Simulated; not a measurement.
# Ta: one candidate structure

Aim: relax Ta from this start, alpha-gallium type (Cmce, No. 64), and see where it ends.

Method: DFT PBE, scalar-relativistic, plane waves, PAW.

### 1 The starting structure

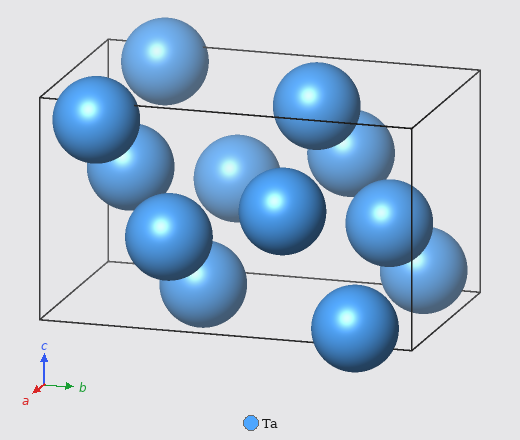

Start, viewed slightly off an axis; tantalum blue. The cell drawn here is the conventional one.

Coordinates:

```xyz
4
Lattice="2.2557 -3.8231 0.0000 2.2557 3.8231 0.0000 0.0000 0.0000 4.5175" Properties=species:S:1:pos:R:3 pbc="T T T"
Ta    2.2557    2.6570    0.3546
Ta    2.2557   -1.1660    1.9041
Ta    2.2557   -2.6570    4.1629
Ta    2.2557    1.1660    2.6134
```

### 2 Probe: one point at the start

input.yaml reads:

```yaml
crystal:
  lattice:
    - [2.2557423058, -3.8230648856, 0.0]
    - [2.2557423058, 3.8230648856, 0.0]
    - [0.0, 0.0, 4.5174856554]
  atoms:
    - { symbol: Ta, position: [0.1525, 0.8475, 0.0785] }
    - { symbol: Ta, position: [0.6525, 0.3475, 0.4215] }
    - { symbol: Ta, position: [0.8475, 0.1525, 0.9215] }
    - { symbol: Ta, position: [0.3475, 0.6525, 0.5785] }
basis:
  ecutwfc: 420
kpoints:
  mp_grid: { grid: [6, 6, 4] }
hamiltonian:
  xc: pbe
scf:
  occupations: { method: gaussian, width: 0.1 }
  lower_state_search: "off"
output:
  forces: true
  stress: true
  eigenvalues: true
```

Standard output, cut to the lines that bear on the results:

```text
[...]
SCF converged after 6 iterations
Free energy (F): -39722.898246 eV
[...]
E sigma→0 (E₀):  -39722.882551 eV
Entropy (-TS):   -0.031391 eV (-7.848 meV/atom)
Fermi energy:    17.068421 eV
[...]
--- Forces (eV/Å), atoms counted from 1 ---
  atom   1  Ta     0.00000000    -1.97058320    -0.11938120
  atom   2  Ta     0.00000000    -1.97058320     0.11938120
  atom   3  Ta    -0.00000000     1.97058320     0.11938120
  atom   4  Ta    -0.00000000     1.97058320    -0.11938120
[...]
--- Stress (GPa, compression-positive) ---
       18.317884      -0.000000      -0.000000
       -0.000000      37.096354      -0.000000
       -0.000000      -0.000000       9.659893
  P = ⅓ Tr σ = 21.6914 GPa (216.914 kbar)
--- Band table (eV; the first three rows and the last of 39) ---
[...]
```

Wall time 2.2 s (1 thread of an x86-64 CPU, shared host); peak memory 0.38 GiB.

The probe gives pressure 21.7 GPa, largest force 1.97 eV/Å, gap on this mesh none (metal). Stress or forces are large, so a loose relaxation on a coarse mesh comes first.

### 3 A loose first relaxation

Changes to input.yaml since step 2:

```diff
@@ -13,3 +13,3 @@
 kpoints:
-  mp_grid: { grid: [6, 6, 4] }
+  mp_grid: { grid: [4, 4, 4] }
 hamiltonian:
@@ -23 +23,6 @@
   eigenvalues: true
+relax:
+  adjacent_minimum: "off"
+  f_tol: 0.04
+  max_steps: 70
+  cell: { stress_tol: 0.4 }
```

Standard output:

```text
Warning: RAYON_NUM_THREADS=1 ignored (pool sized by the plan → 1); use --threads N
Engine: dft, x86_64-unknown-linux-gnu
Pseudopotentials: kind: paw
Pseudopotential: Ta, paw, valence charge 13, recommended cutoff 420 eV (normal), Ta.paw
Functional definition: PBE
  parameter kappa = 0.804
  parameter beta = 0.06672455060314922
  exchange = pbe_x(kappa = kappa, mu = beta*pi^2/3)
  correlation = pbe_c(beta = beta)
Crystal: 4 atoms, lattice volume = 77.916 Å³
Basis set: ecut = 420 eV, 1517 PW (Γ), exchange–correlation on 60×60×64 points (8 copies of the dense FFT grid, shifted against one another)
Bands: 32, of which v1, the nominal top of the filled ones, is band 26 counted from 1 (25 counted from 0)
Symmetry: 8 space group operations
Space group: Cmce (ITA 64), of the structure as read, at distance tolerance 4.3e-5 Å
k-points: 21 of 64
Non-local potential: Ta, projectors of the file, l = 0: 3, l = 1: 2, l = 2: 2, l = 3: 1
PAW form: soft (Blöchl's): semilocal exchange-correlation on the pseudo side does not see the compensation charge
PAW one-centre angular grid: Ta, 590 points (default); XC on 64 Gauss nodes
Initial density: superposition of atomic densities (neutral atoms: chi_scale 0, normalization atom), corrected by the library's trained network
Initial wavefunctions: pseudopotential atomic-orbital guess
Functional: x = pbe(κ = 0.804, μ = 0.2195149727645171), c = pbe(β = 0.06672455060314922)
SCF iter   1: F=—  HF=-39722.845400 eV  |F-HF|=—  |Δ(HF+E_count)|=         —  Δρ=6.27e-3  dr2=2.64e-2  ethr=1.77e-3  ⟨swp⟩=4.3  Hψ=2730  notcnv=0
preconditioner: auto → Kerker (q_TF=auto, 2.550 Å⁻¹)  [metal: Δε(μ)=0.015 eV  Ē_g=3.804 eV  σ=0.100 eV  W_gap=0.08  n_scr=20 (ndim 8)  ℏωp=18.8 eV  f_vac=0.000  D(μ)=8.38/eV (n_scr^D=108)]
SCF iter   2: F=—  HF=-39722.841389 eV  |F-HF|=—  |Δ(HF+E_count)|=   4.01e-3  Δρ=3.34e-3  dr2=7.97e-3  ethr=5.08e-5  ⟨swp⟩=1.0  Hψ=840  notcnv=0
SCF iter   3: F=—  HF=-39722.840211 eV  |F-HF|=—  |Δ(HF+E_count)|=   1.18e-3  Δρ=4.67e-4  dr2=1.81e-4  ethr=1.53e-5  ⟨swp⟩=2.0  Hψ=831  notcnv=0
SCF iter   4: F=—  HF=-39722.840203 eV  |F-HF|=—  |Δ(HF+E_count)|=   8.67e-6  Δρ=8.83e-5  dr2=7.72e-6  ethr=3.49e-7  ⟨swp⟩=2.0  Hψ=863  notcnv=0
SCF iter   5: F=—  HF=-39722.840173 eV  |F-HF|=—  |Δ(HF+E_count)|=   2.95e-5  Δρ=2.63e-5  dr2=5.75e-7  ethr=1.48e-8  ⟨swp⟩=2.1  Hψ=852  notcnv=0
SCF iter   6: F=-39722.840173 eV  HF=-39722.840173 eV  |F-HF|=3.19e-9  |Δ(HF+E_count)|=   8.02e-8  Δρ=5.89e-6  dr2=2.55e-8  ethr=1.92e-10  ⟨swp⟩=7.9  Hψ=2790  notcnv=0
SCF 1 converged in 6 iterations: F = -39722.840173 eV  dr2 = 2.55e-8
relax step   1: F+E_penalty+E_count = -39722.84017317 eV  Δ(F+E_penalty+E_count) = +0.000e0 eV  max|allowed force component| = 2.038e0 eV/Å  Δτ_max = 0.0000 Å  P = +21.979 GPa  Ω = 77.916 Å³  (6 SCF iters, dr2 threshold 1.00e-7 eV, accepted)
Crystal: 4 atoms, lattice volume = 85.584 Å³
Basis set: ecut = 420 eV, 1677 PW (Γ), exchange–correlation on 60×60×64 points (8 copies of the dense FFT grid, shifted against one another)
Initial density: handed on by an earlier stage of this run
Initial wavefunctions: those handed on with the density
iter 1 solved again at ethr=1.94e-4 eV; its pass at ethr=3.10e-3 eV (dr2=1.01e-1 eV) is discarded
SCF iter   1: F=—  HF=-39723.964234 eV  |F-HF|=—  |Δ(HF+E_count)|=         —  Δρ=9.76e-3  dr2=1.00e-1  ethr=1.94e-4  ⟨swp⟩=1.0  Hψ=3962  notcnv=0
preconditioner: auto → Kerker (q_TF=auto, 2.511 Å⁻¹)  [metal: Δε(μ)=0.011 eV  Ē_g=3.588 eV  σ=0.100 eV  W_gap=0.06  n_scr=20 (ndim 8)  ℏωp=18.0 eV  f_vac=0.000  D(μ)=5.33/eV (n_scr^D=58)]
SCF iter   2: F=—  HF=-39723.948236 eV  |F-HF|=—  |Δ(HF+E_count)|=   1.60e-2  Δρ=5.48e-3  dr2=3.20e-2  ethr=1.93e-4  ⟨swp⟩=1.0  Hψ=673  notcnv=0
SCF iter   3: F=—  HF=-39723.940353 eV  |F-HF|=—  |Δ(HF+E_count)|=   7.88e-3  Δρ=8.68e-4  dr2=1.02e-3  ethr=6.16e-5  ⟨swp⟩=2.0  Hψ=870  notcnv=0
SCF iter   4: F=—  HF=-39723.940174 eV  |F-HF|=—  |Δ(HF+E_count)|=   1.79e-4  Δρ=1.89e-4  dr2=3.50e-5  ethr=1.96e-6  ⟨swp⟩=2.0  Hψ=885  notcnv=0
SCF iter   5: F=—  HF=-39723.940159 eV  |F-HF|=—  |Δ(HF+E_count)|=   1.43e-5  Δρ=4.78e-5  dr2=2.77e-6  ethr=6.74e-8  ⟨swp⟩=2.0  Hψ=867  notcnv=0
SCF iter   6: F=-39723.940160 eV  HF=-39723.940160 eV  |F-HF|=2.58e-9  |Δ(HF+E_count)|=   5.47e-7  Δρ=8.91e-6  dr2=7.28e-8  ethr=7.69e-10  ⟨swp⟩=7.1  Hψ=2888  notcnv=0
SCF 2 converged in 6 iterations: F = -39723.940160 eV  dr2 = 7.28e-8
relax step   2: F+E_penalty+E_count = -39723.94015984 eV  Δ(F+E_penalty+E_count) = -1.100e0 eV  max|allowed force component| = 6.001e-1 eV/Å  Δτ_max = 0.0534 Å  P = +6.280 GPa  Ω = 85.584 Å³  energy of the carried Pulay correction = -2.516e-3 eV  (6 SCF iters, dr2 threshold 4.00e-7 eV, accepted)
Crystal: 4 atoms, lattice volume = 88.067 Å³
Basis set: ecut = 420 eV, 1691 PW (Γ), exchange–correlation on 60×60×64 points (8 copies of the dense FFT grid, shifted against one another)
iter 1 solved again at ethr=9.35e-5 eV; its pass at ethr=3.10e-3 eV (dr2=4.86e-2 eV) is discarded
SCF iter   1: F=—  HF=-39724.265778 eV  |F-HF|=—  |Δ(HF+E_count)|=         —  Δρ=7.87e-3  dr2=4.87e-2  ethr=9.35e-5  ⟨swp⟩=1.0  Hψ=4085  notcnv=0
preconditioner: auto → Resta (q_TF=auto, 2.499 Å⁻¹)  ε∞=26.5  [insulator: Δε(μ)=0.115 eV  Ē_g=3.502 eV  σ=0.100 eV  W_gap=0.55  n_scr=20 (ndim 8)  ℏωp=17.7 eV  f_vac=0.000  D(μ)=5.08/eV (n_scr^D=58)  ε∞_Penn≈26.5]
SCF iter   2: F=—  HF=-39724.259091 eV  |F-HF|=—  |Δ(HF+E_count)|=   6.69e-3  Δρ=4.39e-3  dr2=1.53e-2  ethr=9.35e-5  ⟨swp⟩=1.0  Hψ=672  notcnv=0
preconditioner: auto → Kerker (q_TF=auto, 2.499 Å⁻¹)  [metal: Δε(μ)=0.103 eV  Ē_g=3.496 eV  σ=0.100 eV  W_gap=0.49  n_scr=20 (ndim 8)  ℏωp=17.7 eV  f_vac=0.000  D(μ)=5.12/eV (n_scr^D=58)]
SCF iter   3: F=—  HF=-39724.256384 eV  |F-HF|=—  |Δ(HF+E_count)|=   2.71e-3  Δρ=5.91e-4  dr2=4.45e-4  ethr=2.95e-5  ⟨swp⟩=2.0  Hψ=854  notcnv=0
SCF iter   4: F=—  HF=-39724.256332 eV  |F-HF|=—  |Δ(HF+E_count)|=   5.17e-5  Δρ=1.22e-4  dr2=1.74e-5  ethr=8.56e-7  ⟨swp⟩=2.0  Hψ=884  notcnv=0
SCF iter   5: F=—  HF=-39724.256344 eV  |F-HF|=—  |Δ(HF+E_count)|=   1.14e-5  Δρ=3.58e-5  dr2=1.49e-6  ethr=3.34e-8  ⟨swp⟩=2.5  Hψ=917  notcnv=0
SCF iter   6: F=-39724.256344 eV  HF=-39724.256344 eV  |F-HF|=1.13e-8  |Δ(HF+E_count)|=   3.49e-7  Δρ=6.50e-6  dr2=3.37e-8  ethr=7.69e-10  ⟨swp⟩=6.1  Hψ=2608  notcnv=0
SCF 3 converged in 6 iterations: F = -39724.256344 eV  dr2 = 3.37e-8
relax step   3: F+E_penalty+E_count = -39724.25634387 eV  Δ(F+E_penalty+E_count) = -3.162e-1 eV  max|allowed force component| = 2.003e-1 eV/Å  Δτ_max = 0.0468 Å  P = +1.706 GPa  Ω = 88.067 Å³  energy of the carried Pulay correction = -3.281e-3 eV  (6 SCF iters, dr2 threshold 4.00e-7 eV, accepted)
[... from here on, the SCF cycles and remarks between the steps are left out ...]
relax step   4: F+E_penalty+E_count = -39724.56017262 eV  Δ(F+E_penalty+E_count) = -3.038e-1 eV  max|allowed force component| = 3.947e-1 eV/Å  Δτ_max = 0.0747 Å  P = -0.051 GPa  Ω = 87.680 Å³  energy of the carried Pulay correction = -3.164e-3 eV  (6 SCF iters, dr2 threshold 4.00e-7 eV, accepted)
relax step   5: F+E_penalty+E_count = -39725.01334851 eV  Δ(F+E_penalty+E_count) = -4.532e-1 eV  max|allowed force component| = 9.636e-1 eV/Å  Δτ_max = 0.0808 Å  P = -1.768 GPa  Ω = 86.140 Å³  energy of the carried Pulay correction = -2.690e-3 eV  (6 SCF iters, dr2 threshold 4.00e-7 eV, accepted)
relax step   6: F+E_penalty+E_count = -39725.66081716 eV  Δ(F+E_penalty+E_count) = -6.475e-1 eV  max|allowed force component| = 1.155e0 eV/Å  Δτ_max = 0.0910 Å  P = -2.255 GPa  Ω = 83.227 Å³  energy of the carried Pulay correction = -1.768e-3 eV  (6 SCF iters, dr2 threshold 4.00e-7 eV, accepted)
relax step   7: F+E_penalty+E_count = -39726.42324427 eV  Δ(F+E_penalty+E_count) = -7.624e-1 eV  max|allowed force component| = 5.154e-1 eV/Å  Δτ_max = 0.0550 Å  P = -2.776 GPa  Ω = 80.477 Å³  energy of the carried Pulay correction = -8.675e-4 eV  (6 SCF iters, dr2 threshold 4.00e-7 eV, accepted)
relax step   8: F+E_penalty+E_count = -39726.89493758 eV  Δ(F+E_penalty+E_count) = -4.717e-1 eV  max|allowed force component| = 1.017e-1 eV/Å  Δτ_max = 0.0352 Å  P = -0.032 GPa  Ω = 77.350 Å³  energy of the carried Pulay correction = +1.956e-4 eV  (5 SCF iters, dr2 threshold 4.00e-7 eV, accepted)
relax step   9: F+E_penalty+E_count = -39727.24673588 eV  Δ(F+E_penalty+E_count) = -3.518e-1 eV  max|allowed force component| = 1.655e-1 eV/Å  Δτ_max = 0.0246 Å  P = +2.614 GPa  Ω = 74.951 Å³  energy of the carried Pulay correction = +1.041e-3 eV  (5 SCF iters, dr2 threshold 4.00e-7 eV, accepted)
relax step  10: F+E_penalty+E_count = -39727.32728570 eV  Δ(F+E_penalty+E_count) = -8.055e-2 eV  max|allowed force component| = 2.161e-1 eV/Å  Δτ_max = 0.0324 Å  P = +6.046 GPa  Ω = 73.597 Å³  energy of the carried Pulay correction = +1.529e-3 eV  (6 SCF iters, dr2 threshold 4.00e-7 eV, accepted)
relax step  11: F+E_penalty+E_count = -39727.36910762 eV  Δ(F+E_penalty+E_count) = -4.182e-2 eV  max|allowed force component| = 3.569e-2 eV/Å  Δτ_max = 0.0244 Å  P = -3.031 GPa  Ω = 77.295 Å³  energy of the carried Pulay correction = +2.146e-4 eV  (5 SCF iters, dr2 threshold 4.00e-7 eV, accepted)
relax step  12: F+E_penalty+E_count = -39727.38234879 eV  Δ(F+E_penalty+E_count) = -1.324e-2 eV  max|allowed force component| = 2.038e-2 eV/Å  Δτ_max = 0.0016 Å  P = -0.058 GPa  Ω = 76.037 Å³  energy of the carried Pulay correction = +6.547e-4 eV  (5 SCF iters, dr2 threshold 4.00e-7 eV, accepted)
relax step  13: F+E_penalty+E_count = -39727.43472956 eV  Δ(F+E_penalty+E_count) = -5.238e-2 eV  max|allowed force component| = 2.038e-2 eV/Å  Δτ_max = 0.0000 Å  P = +0.751 GPa  Ω = 76.037 Å³  stress off target by 2.04e0 GPa  SCF on the basis re-selected at this cell (its energy is not comparable with the rows above)  (5 SCF iters)
relax step  14: F+E_penalty+E_count = -39727.43790857 eV  Δ(F+E_penalty+E_count) = -3.179e-3 eV  max|allowed force component| = 1.781e-2 eV/Å  Δτ_max = 0.0015 Å  P = +0.084 GPa  Ω = 76.306 Å³  energy of the carried Pulay correction = -8.568e-5 eV  (5 SCF iters, dr2 threshold 4.00e-7 eV, accepted)
relax step  15: F+E_penalty+E_count = -39727.43830858 eV  Δ(F+E_penalty+E_count) = -4.000e-4 eV  max|allowed force component| = 6.523e-3 eV/Å  Δτ_max = 0.0008 Å  P = -0.065 GPa  Ω = 76.348 Å³  energy of the carried Pulay correction = -9.814e-5 eV  (4 SCF iters, dr2 threshold 4.00e-7 eV, accepted)
iter 1 solved again at ethr=6.02e-9 eV; its pass at ethr=3.10e-3 eV (dr2=3.13e-6 eV) is discarded
SCF iter   1: F=—  HF=-39727.438354 eV  |F-HF|=—  |Δ(HF+E_count)|=         —  Δρ=1.99e-4  dr2=7.30e-7  ethr=6.02e-9  ⟨swp⟩=3.8  Hψ=4767  notcnv=0
preconditioner: auto → Kerker (q_TF=auto, 2.559 Å⁻¹)  [metal: Δε(μ)=0.063 eV  Ē_g=4.064 eV  σ=0.100 eV  W_gap=0.35  n_scr=26 (ndim 8)  ℏωp=19.0 eV  f_vac=0.000  D(μ)=2.47/eV (n_scr^D=16)]
SCF iter   2: F=—  HF=-39727.438402 eV  |F-HF|=—  |Δ(HF+E_count)|=   4.82e-5  Δρ=1.01e-4  dr2=1.99e-7  ethr=1.40e-9  ⟨swp⟩=1.0  Hψ=672  notcnv=0
SCF iter   3: F=-39727.438418 eV  HF=-39727.438418 eV  |F-HF|=1.04e-9  |Δ(HF+E_count)|=   1.67e-5  Δρ=1.59e-6  dr2=1.19e-9  ethr=4.92e-12  ⟨swp⟩=5.0  Hψ=2896  notcnv=0
SCF 16 converged in 3 iterations: F = -39727.438418 eV  dr2 = 1.19e-9
relax step  16: F+E_penalty+E_count = -39727.43841834 eV  Δ(F+E_penalty+E_count) = -1.098e-4 eV  max|allowed force component| = 6.613e-3 eV/Å  Δτ_max = 0.0000 Å  P = -0.063 GPa  Ω = 76.348 Å³  stress off target by 1.02e-1 GPa  SCF on the basis re-selected at this cell (its energy is not comparable with the rows above)  (3 SCF iters)
basis re-selected at this cell: Δ(F+E_penalty+E_count) = -1.098e-4 eV, ΔP = +0.002 GPa vs the last step (what re-selecting the basis moved, of the pressure what is left beyond the Pulay correction that the steps carried, after the strain that the cell walked since its last selection, with what the two solves' SCF thresholds leave and, on support functions, any second-order correction that the steps lacked; it is no measure of the basis error at this ecutwfc). This SCF's stress stands 1.02e-1 GPa from its target on what of the cell is left free (relax.cell.stress_tol is 4.00e-1 GPa) and its largest allowed force component is 6.61e-3 eV/Å (relax.f_tol is 4.00e-2 eV/Å): within both
SCF converged after 3 iterations
Free energy (F): -39727.438418 eV
Harris-Foulkes:  -39727.438418 eV  (|F-HF|=1.04e-9)
Internal energy: -39727.426056 eV  (E = F + TS)
E sigma→0 (E₀):  -39727.432237 eV
Entropy (-TS):   -0.012362 eV (-3.090 meV/atom)
Fermi energy:    18.004635 eV
--- Per-component energies (eV) ---
  E_band       = -478.445959
  E_kinetic    = 1461.509433
  E_local      = -2437.817900  (includes V_loc(G=0)·N_el)
  E_nonlocal   = 60.330096
  E_hartree    = 851.684799
  E_xc         = -872.275075
  E_vxc        = -814.139412  (∫ρ·V_xc dr)
  E_paw        = -33586.521570  (= ΣΔE_a)
  E_vpaw       = -451.698568  (= ΣTr[D̂ρ^β])
  E_aug_tail   = 0.000570  (compensation charges beyond the density's cutoff)
  E_ewald      = -5204.336410
  E_smearing   = -0.012362  (= −TS)
  E_closure    = 0.000000  (closes the sum)
  Σ components = -39727.438418   (vs F -39727.438418, Δ=0.00e0)
--- Forces (eV/Å), atoms counted from 1 ---
  atom   1  Ta    -0.00000000     0.00661252    -0.00090505
  atom   2  Ta    -0.00000000     0.00661252     0.00090505
  atom   3  Ta     0.00000000    -0.00661252     0.00090505
  atom   4  Ta     0.00000000    -0.00661252    -0.00090505
  max |Σ_I F_I| component: 3.47e-18 eV/Å
--- Stress (GPa, compression-positive) ---
       -0.077943      -0.000000       0.000000
       -0.000000      -0.102476       0.000000
        0.000000       0.000000      -0.009200
  P = ⅓ Tr σ = -0.0632 GPa (-0.632 kbar)
--- Band table (eV; the first three rows and the last of 21) ---
  k-point 0: bands = ["-49.7619", "-49.6468", "-49.6123", "-49.5989", "-17.0089", "-16.7248", "-16.6153", "-16.3728", "-16.2395", "-16.1832", "-16.0687", "-15.9427", "-15.7874", "-15.7210", "-15.6770", "-15.6050", "9.8244", "13.4570", "13.9246", "14.6124", "15.2256", "15.8023", "16.3753", "16.8607", "17.0524", "17.7145", "17.9709", "18.2628", "20.0264", "20.2273", "20.6448", "20.9721"]
  k-point 1: bands = ["-49.7316", "-49.6351", "-49.6161", "-49.6107", "-16.9124", "-16.5659", "-16.5560", "-16.4703", "-16.3325", "-16.2162", "-16.1832", "-16.0086", "-15.9725", "-15.8054", "-15.7626", "-15.7070", "11.1847", "14.9628", "14.9877", "15.4189", "15.6123", "15.9906", "16.0787", "16.3627", "16.5426", "17.0204", "17.0686", "18.8703", "19.2652", "20.2988", "20.7008", "20.8635"]
  k-point 2: bands = ["-49.6672", "-49.6672", "-49.6162", "-49.6162", "-16.7473", "-16.7473", "-16.4221", "-16.4221", "-16.2471", "-16.2471", "-16.1538", "-16.1538", "-16.1295", "-16.1295", "-15.8114", "-15.8114", "13.9690", "13.9690", "15.1594", "15.1594", "16.0900", "16.0900", "16.4157", "16.4157", "17.1141", "17.1141", "18.4776", "18.4776", "19.3891", "19.3891", "20.1240", "20.1240"]
  k-point 20: bands = ["-49.6601", "-49.6601", "-49.6234", "-49.6234", "-16.6970", "-16.6970", "-16.4684", "-16.4684", "-16.2211", "-16.2211", "-16.1958", "-16.1958", "-16.0609", "-16.0609", "-15.8709", "-15.8709", "14.4032", "14.4032", "14.9903", "14.9903", "15.8981", "15.8981", "16.3528", "16.3528", "16.9725", "16.9725", "18.1693", "18.1693", "18.6989", "18.6989", "19.9794", "19.9794"]
--- Relaxed structure (14 steps of the walk, 14 accepted, 2 SCFs on fresh bases) ---
  F+E_penalty+E_count = -39727.43841834 eV   max|allowed force component| = 6.613e-3 eV/Å   (the final SCF, on the basis selected at the relaxed cell)
  cell:  # Å, volume = 76.3476 Å³
    - [2.3848465305123225, -5.050621295929691, 3.0203868347603645e-17]
    - [2.3848465305123225, 5.050621295929691, 3.0203868347603694e-17]
    - [6.048808928531364e-17, 2.7194175105882515e-32, 3.1692771992469675]
  atoms:
    - { symbol: Ta, position: [0.13543755967204313, 0.8645624403279568, 1.6966279131941743e-5] }
    - { symbol: Ta, position: [0.6354375596720432, 0.3645624403279568, 0.49998303372086816] }
    - { symbol: Ta, position: [0.8645624403279568, 0.13543755967204313, 0.9999830337208682] }
    - { symbol: Ta, position: [0.3645624403279568, 0.6354375596720432, 0.5000169662791321] }
```

Wall time 21 s (1 thread of an x86-64 CPU, shared host); peak memory 0.39 GiB.

Step by step:

| step | E - E(step 1) (eV/cell) | largest force component (eV/Å) | pressure (GPa) | volume (Å³) |
| --- | --- | --- | --- | --- |
| 1 | 0.0000 | 2.0377 | 21.98 | 77.92 |
| 2 | -1.1000 | 0.6001 | 6.28 | 85.58 |
| 3 | -1.4162 | 0.2003 | 1.71 | 88.07 |
| 4 | -1.7200 | 0.3947 | -0.05 | 87.68 |
| 5 | -2.1732 | 0.9636 | -1.77 | 86.14 |
| 6 | -2.8206 | 1.1546 | -2.26 | 83.23 |
| 7 | -3.5831 | 0.5154 | -2.78 | 80.48 |
| 8 | -4.0548 | 0.1017 | -0.03 | 77.35 |
| 9 | -4.4066 | 0.1655 | 2.61 | 74.95 |
| 10 | -4.4871 | 0.2161 | 6.05 | 73.60 |
| 11 | -4.5289 | 0.0357 | -3.03 | 77.30 |
| 12 | -4.5422 | 0.0204 | -0.06 | 76.04 |
| 13 | -4.5946 | 0.0204 | 0.75 | 76.04 |
| 14 | -4.5977 | 0.0178 | 0.08 | 76.31 |
| 15 | -4.5981 | 0.0065 | -0.06 | 76.35 |
| 16 | -4.5982 | 0.0066 | -0.06 | 76.35 |

Step 1 is the start. Steps 13, 16 each repeat the geometry before them on a plane-wave basis chosen anew, so the energy can jump there without any move.

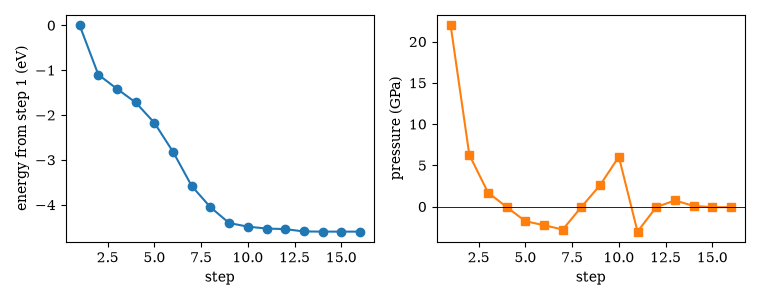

Energy and pressure along the relaxation.

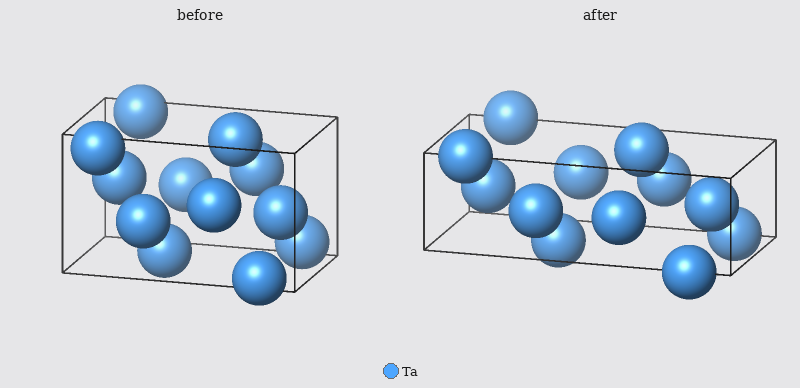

The structure before (left) and after (right) the relaxation, drawn at the same scale.

Lengths and angles in the start's conventional setting:

|  | before | after | change |
| --- | --- | --- | --- |
| a (Å) | 4.511 | 4.770 | +5.7 % |
| b (Å) | 7.646 | 10.101 | +32.1 % |
| c (Å) | 4.517 | 3.169 | -29.8 % |
| volume (Å³/atom) | 19.48 | 19.09 | -2.0 % |
| shortest distance (Å) | 2.438 | 2.736 | +12.3 % |
| space group (0.01 Å) | Cmce | Fmmm | changed |

(Continued in part 2 of 3.)
